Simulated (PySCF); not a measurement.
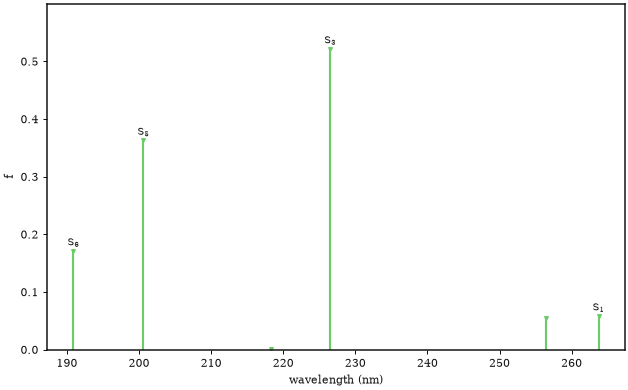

Vertical TDDFT excitations, PBE0/def2-SVPD with PySCF 2.14.0, at a GFN2-xTB geometry (no frequency check), gas phase. Only the first 6 singlet excitations are included.

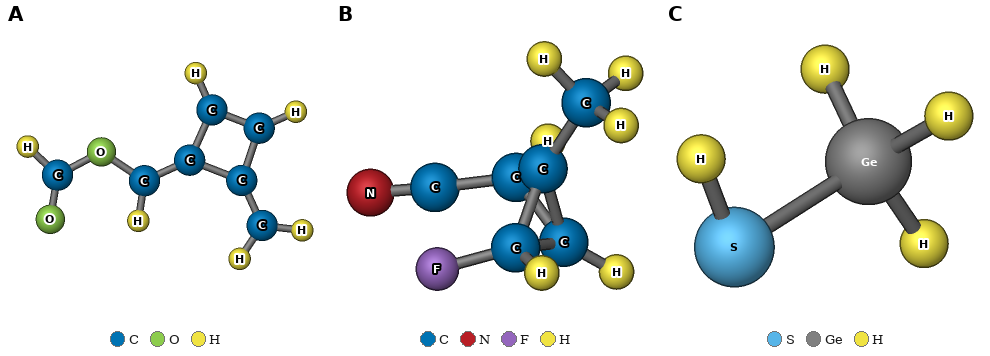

Question: Whose absorption spectrum is this? The candidates are drawn in the second picture.

Answer: Structure A, C₇H₆O₂, SMILES C=C1C=C/C1=C\OC=O. Its lowest singlet lies at 4.70 eV (f = 0.058) and the brightest of those computed is S3 at 5.47 eV (227 nm), f = 0.522, mixed, the largest part being HOMO → LUMO+1 (47 %).

Note: the tight-binding geometry is rougher than a DFT one and adds to the error; one conformer of a flexible molecule; core orbitals are frozen in the response.

Timing: 3 timed runs behind this (TDDFT PBE0/def2-SVPD; inputs of 6 to 15 atoms) took 5.9 to 39 s of wall time each, on one thread of Arm Neoverse N1 or Arm Neoverse V1. The hosts were shared with other jobs, which can slow a run.
